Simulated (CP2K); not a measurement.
**CH3BBrO (SMILES CO[B]Br): GFN2-xTB**

Aim: the vertical ionisation energy of CH3BBrO at GFN2-xTB, from 2 runs. 

Program for the calculation: CP2K 2026.2.

4 further runs of the same task are left out: 1 that didn't finish, 3 set aside as unsound or not needed.

### Step 1. Starting point

CH3BBrO: 7 atoms, total charge 0, spin state doublet. SMILES: `CO[B]Br`. The coordinates come from a GFN2-xTB relaxation. This is one conformer, not always the lowest.

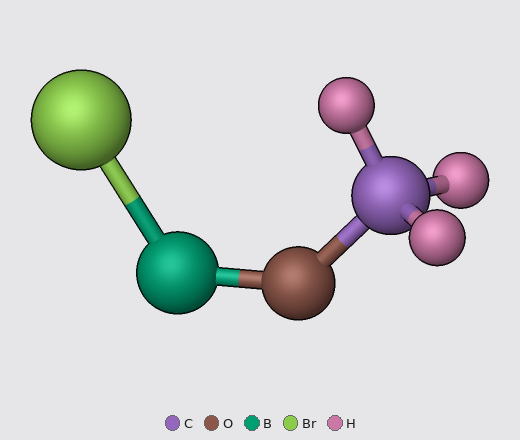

Viewed from a chosen angle; carbon purple, oxygen brown, boron teal, bromine green, hydrogen pink.

### Step 2. Energy and forces at GFN2-xTB

molecule.inp reads:

```
&GLOBAL
   PROJECT_NAME molecule
   RUN_TYPE ENERGY_FORCE
   PRINT_LEVEL MEDIUM
&END GLOBAL
&FORCE_EVAL
   METHOD Quickstep
   &DFT
      CHARGE 0
      MULTIPLICITY 2
      UNRESTRICTED_KOHN_SHAM T
      &QS
         METHOD XTB
         EPS_DEFAULT 1.0E-10
         &XTB
            GFN_TYPE TBLITE
            &TBLITE
               METHOD GFN2
            &END TBLITE
            CHECK_ATOMIC_CHARGES F
         &END XTB
      &END QS
      &POISSON
         PERIODIC NONE
         POISSON_SOLVER ANALYTIC
      &END POISSON
      &SCF
         SCF_GUESS ATOMIC
         EPS_SCF 1.0E-07
         MAX_SCF 150
         ADDED_MOS 8
         &DIAGONALIZATION
            ALGORITHM STANDARD
         &END DIAGONALIZATION
         &MIXING
            METHOD DIRECT_P_MIXING
            ALPHA 0.4
         &END MIXING
         &SMEAR ON
            METHOD FERMI_DIRAC
            ELECTRONIC_TEMPERATURE [K] 300
         &END SMEAR
      &END SCF
      &PRINT
         &MOMENTS
            PERIODIC F
            REFERENCE COM
            MAX_MOMENT 1
         &END MOMENTS
         &MO ON
            ENERGIES T
            OCCUPATION_NUMBERS T
            NDIGITS 6
            &EACH
               QS_SCF 0
            &END EACH
            ADD_LAST NUMERIC
         &END MO
         &HIRSHFELD OFF
         &END HIRSHFELD
      &END PRINT
   &END DFT
   &SUBSYS
      &CELL
         ABC [angstrom] 13.7 16.1 13.6
         PERIODIC NONE
      &END CELL
      &COORD
         C     -0.186300     0.811500     0.083640
         O      0.587000    -0.055610    -0.744790
         B      0.767890    -1.335820    -0.730760
         Br    -0.042760    -2.531040     0.546050
         H     -0.950840     1.280380    -0.536960
         H     -0.652820     0.253390     0.899560
         H      0.477840     1.577200     0.483270
      &END COORD
      &TOPOLOGY
         &CENTER_COORDINATES
         &END CENTER_COORDINATES
      &END TOPOLOGY
   &END SUBSYS
   &PRINT
      &FORCES ON
      &END FORCES
   &END PRINT
&END FORCE_EVAL
```

Command:

```
$ OMP_NUM_THREADS=1 cp2k.psmp -i molecule.inp -o molecule.out
```

Standard output, cut to the lines that bear on the results:

```text
CP2K| version string:                                       CP2K version 2026.2
[...]
 GLOBAL| Method name                                                        CP2K
[...]
 GLOBAL| Run type                                                   ENERGY_FORCE
[...]
                             - Atoms:                                          7
[...]
                             - Spherical basis functions:                     24
[...]
 Number of electrons:                                                         12
[...]
  *** SCF run converged in    21 steps ***
[...]
  Fermi energy:                                                -0.31479889275412
[...]
 TB_DIPOLE| Moment [Debye]          0.12868047       2.13158531      -0.58115507
 TB_DIPOLE| Derivative [a.u.]       0.00000000       0.00000000       0.00000000
[...]
 ENERGY| Total FORCE_EVAL ( QS ) energy [hartree]            -13.047851048860940
 FORCES| Atomic forces [hartree/bohr]
 FORCES|   Atom     x               y               z               |f|
 FORCES|      1  3.40707194E-04 -1.23169369E-03 -6.81443286E-04   1.44828025E-03
 FORCES|      2 -1.23392453E-03  4.55170736E-03  6.87570667E-04   4.76585387E-03
 FORCES|      3  8.05790605E-04 -3.15184900E-03 -4.93658248E-04   3.29046336E-03
 FORCES|      4 -2.90090946E-04  2.37963214E-04  4.23811222E-04   5.66034628E-04
 FORCES|      5  9.24265614E-05 -4.76616672E-04  9.49069737E-05   4.94685208E-04
 FORCES|      6 -1.33609579E-04  1.85673018E-04 -1.80937148E-04   2.91657746E-04
 FORCES|      7  4.18700698E-04 -1.15184233E-04  1.49749819E-04   4.59350292E-04
 FORCES| Sum     7.58399420E-17 -2.90566182E-17  3.47486796E-17
 FORCES| Total atomic force                                       8.83371643E-17
[...]
```

Wall time 0.32 s (1 thread of Arm Neoverse V1, shared host).

### Step 3. The singlet cation at the same level

calc.inp reads:

```
&GLOBAL
  PROJECT calc
  RUN_TYPE ENERGY_FORCE
  PRINT_LEVEL MEDIUM
&END GLOBAL

&FORCE_EVAL
  METHOD Quickstep
  &DFT
    CHARGE 1
    MULTIPLICITY 1
    &QS
      METHOD XTB
      EPS_DEFAULT 1.0E-10
      &XTB
        GFN_TYPE TBLITE
        &TBLITE
          METHOD GFN2
        &END TBLITE
        CHECK_ATOMIC_CHARGES F
      &END XTB
    &END QS
    &POISSON
      PERIODIC NONE
      POISSON_SOLVER ANALYTIC
    &END POISSON
    &SCF
      SCF_GUESS ATOMIC
      EPS_SCF 1.0E-07
      MAX_SCF 150
      ADDED_MOS 8
      &DIAGONALIZATION
        ALGORITHM STANDARD
      &END DIAGONALIZATION
      &MIXING
        METHOD DIRECT_P_MIXING
        ALPHA 0.4
      &END MIXING
      &SMEAR ON
        METHOD FERMI_DIRAC
        ELECTRONIC_TEMPERATURE [K] 300
      &END SMEAR
    &END SCF
    &PRINT
      &MOMENTS
        PERIODIC F
        REFERENCE COM
        MAX_MOMENT 1
      &END MOMENTS
      &MO ON
        ENERGIES T
        OCCUPATION_NUMBERS T
        NDIGITS 6
        &EACH
          QS_SCF 0
        &END EACH
        ADD_LAST NUMERIC
      &END MO
      &HIRSHFELD OFF
      &END HIRSHFELD
    &END PRINT
  &END DFT
  &SUBSYS
    &CELL
      ABC [angstrom] 13.7 16.1 13.6
      PERIODIC NONE
    &END CELL
    &COORD
      C     -0.186300     0.811500     0.083640
      O      0.587000    -0.055610    -0.744790
      B      0.767890    -1.335820    -0.730760
      Br    -0.042760    -2.531040     0.546050
      H     -0.950840     1.280380    -0.536960
      H     -0.652820     0.253390     0.899560
      H      0.477840     1.577200     0.483270
    &END COORD
    &TOPOLOGY
      &CENTER_COORDINATES
      &END CENTER_COORDINATES
    &END TOPOLOGY
  &END SUBSYS
  &PRINT
    &FORCES ON
    &END FORCES
  &END PRINT
&END FORCE_EVAL
```

Command:

```
$ OMP_NUM_THREADS=1 cp2k.psmp calc.inp > calc.out
```

Standard output, cut to the lines that bear on the results:

```text
CP2K| version string:                                       CP2K version 2026.2
[...]
 GLOBAL| Method name                                                        CP2K
[...]
 GLOBAL| Run type                                                   ENERGY_FORCE
[...]
                             - Atoms:                                          7
[...]
                             - Spherical basis functions:                     24
[...]
 Number of electrons:                                                         22
[...]
  *** SCF run converged in    24 steps ***
[...]
  Fermi energy:                                                -0.62729473031694
[...]
 TB_DIPOLE| Moment [Debye]          0.36100932       5.10055036      -1.47168096
 TB_DIPOLE| Derivative [a.u.]       0.00000000       0.00000000       0.00000000
[...]
 ENERGY| Total FORCE_EVAL ( QS ) energy [hartree]            -12.585386165475944
 FORCES| Atomic forces [hartree/bohr]
 FORCES|   Atom     x               y               z               |f|
 FORCES|      1  5.93450442E-04  7.78005361E-03 -2.32084204E-03   8.14049908E-03
 FORCES|      2  1.52253725E-02 -6.72953190E-02 -6.91297776E-03   6.93416267E-02
 FORCES|      3 -4.36332467E-02  4.94574342E-02  4.67588005E-02   8.08472847E-02
 FORCES|      4  2.50909096E-02  8.29175219E-03 -3.38725884E-02   4.29611353E-02
 FORCES|      5  1.66844839E-04  1.25122161E-03 -1.74947942E-03   2.15732959E-03
 FORCES|      6  9.44579657E-04 -1.48823062E-03 -1.19646568E-03   2.13039697E-03
 FORCES|      7  1.61208960E-03  2.00308803E-03 -7.06447230E-04   2.66650750E-03
 FORCES| Sum     2.42861287E-17 -3.64291930E-16 -6.90636784E-17
 FORCES| Total atomic force                                       3.71575319E-16
[...]
```

Wall time 0.28 s (1 thread of Arm Neoverse V1, shared host).

### Step 4. What came out

At GFN2-xTB:

| quantity | value |
| --- | --- |
| doublet CH3BBrO: total energy | -13.04785 Eh |
| doublet CH3BBrO: dipole moment (from atomic charges alone) | 2.21 D |
| doublet CH3BBrO: HOMO energy (highest over α and β) | -8.98 eV |
| doublet CH3BBrO: LUMO energy (lowest over α and β) | -8.15 eV |
| doublet CH3BBrO: largest force on an atom | 0.245 eV/Å |
| singlet cation: total energy | -12.58539 Eh |
| singlet cation: HOMO energy | -18.24 eV |
| singlet cation: LUMO energy | -16.17 eV |
| singlet cation: HOMO–LUMO gap | 2.07 eV |
| singlet cation: largest force on an atom | 4.157 eV/Å |
| vertical ionisation energy (to the singlet cation) | 12.584 eV |

In words: Removing an electron at fixed nuclei costs 12.58 eV (1214 kJ/mol). Only the singlet of the ionised species was computed; a triplet could lie lower. No empirical shift is applied, and without it xTB methods put this difference several eV too high. The dipole (doublet CH3BBrO) comes from point charges on the atoms alone, without atomic dipoles, so it is partial.
